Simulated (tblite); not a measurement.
## Run report: C3H4AlN, polarizability calculation

System: C3H4AlN.
Method: IPEA1-xTB, R-SCC (tblite 0.8.0).

The geometry comes from this level: GFN2-xTB.

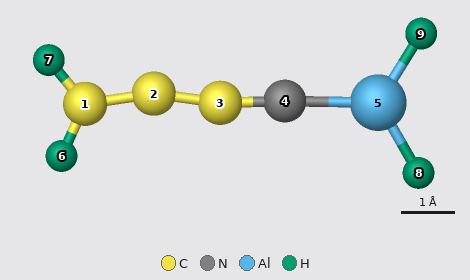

The structure as given in the input (ball-and-stick view, seen on its broad side; atoms are numbered from 1 in the order of the input). Sticks mark near contacts.

### The input (run.py)
```python
"""IPEA1-xTB finite-field polarizability"""
import json
import numpy as np
from tblite.interface import Calculator
from tblite.library import ffi

symbols = ["C", "C", "C", "N", "Al", "H", "H", "H", "H"]
numbers = np.array([6, 6, 6, 7, 13, 1, 1, 1, 1])
positions = np.array([
    [1.018600, 2.030200, -1.544850],
    [0.597460, 1.155950, -0.660130],
    [0.063180, 0.147180, -0.101790],
    [-0.388060, -0.738980, 0.607960],
    [-1.040720, -2.077680, 1.565520],
    [0.846640, 1.913670, -2.609300],
    [1.562520, 2.914460, -1.244390],
    [-1.774740, -3.251380, 0.889550],
    [-0.884900, -2.093430, 3.097430],
]) / 0.529177210903  # angstrom to bohr

def dipole(field):
    calc = Calculator("IPEA1-xTB", numbers, positions, charge=0, uhf=0)
    calc.set("verbosity", 0)
    calc.set("accuracy", 0.01)
    calc.add("electric-field", ffi.new("double[3]", list(field)))
    return calc.singlepoint()

F = 0.002  # field step, atomic units
result = dipole([0.0, 0.0, 0.0])
alpha = np.array([(dipole(F * v).get('dipole') - dipole(-F * v).get('dipole')) / (2 * F) for v in np.eye(3)])
print(f"E = {result.get('energy'):.8f} Eh")
print("polarizability tensor (bohr^3)")
for row in alpha:
    print("".join(f"{v:12.4f}" for v in row))
w = np.linalg.eigvalsh((alpha + alpha.T) / 2)
print("principal values", np.round(w, 3), " isotropic %.3f" % w.mean())
out = {k: np.asarray(result.get(k)).tolist() for k in ("energy", "gradient", "charges", "dipole", "orbital-energies", "orbital-occupations")}
out.update(symbols=symbols, positions=(positions * 0.529177210903).tolist(), alpha=alpha.tolist())
json.dump(out, open("results.json", "w"))
```

Run on 1 thread of Intel Xeon (Sapphire Rapids), 192 GiB of memory available, shared host.

Launched with:
```bash
python run.py
```

### Output
```
E = -14.46872376 Eh
polarizability tensor (bohr^3)
     40.1253     26.9289    -18.0224
     26.9298     78.7614    -36.2344
    -18.0229    -36.2334     57.0076
principal values [ 26.258  30.636 119.   ]  isotropic 58.631
```

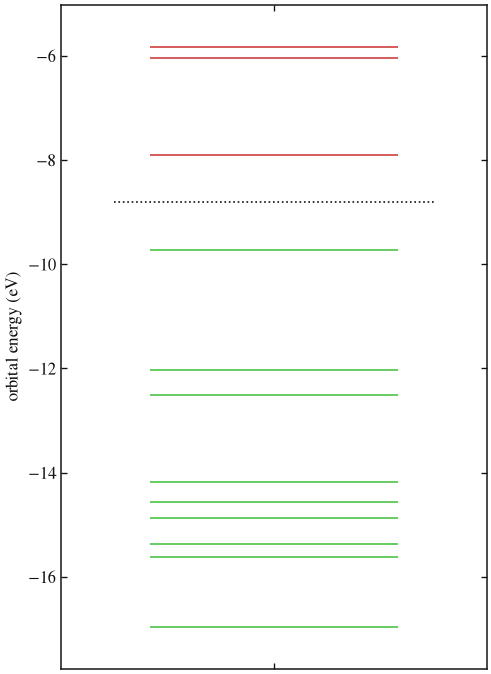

Orbital energies near the frontier; the dotted line parts filled from empty levels, and levels within 0.02 eV of each other stand side by side. Highest filled −9.73 eV, lowest empty −7.90 eV, 1.83 eV apart.

### Results in brief

| quantity | value |
| --- | --- |
| outcome | converged |
| total energy | −14.468724 hartree |
| basis functions | 37 |
| largest force | 1.640 eV/Å |
| HOMO | −9.73 eV |
| LUMO | −7.90 eV |
| dipole moment | 0.96 D |
| peak memory | 0.11 GiB |

Settings chosen away from the usual ones: displacement.

Timing: the tblite run behind this (9 atoms in its input) needed 0.2 s of wall time on one thread of Intel Xeon Platinum 8488C (Sapphire Rapids). The machine was shared, so the time is rough.
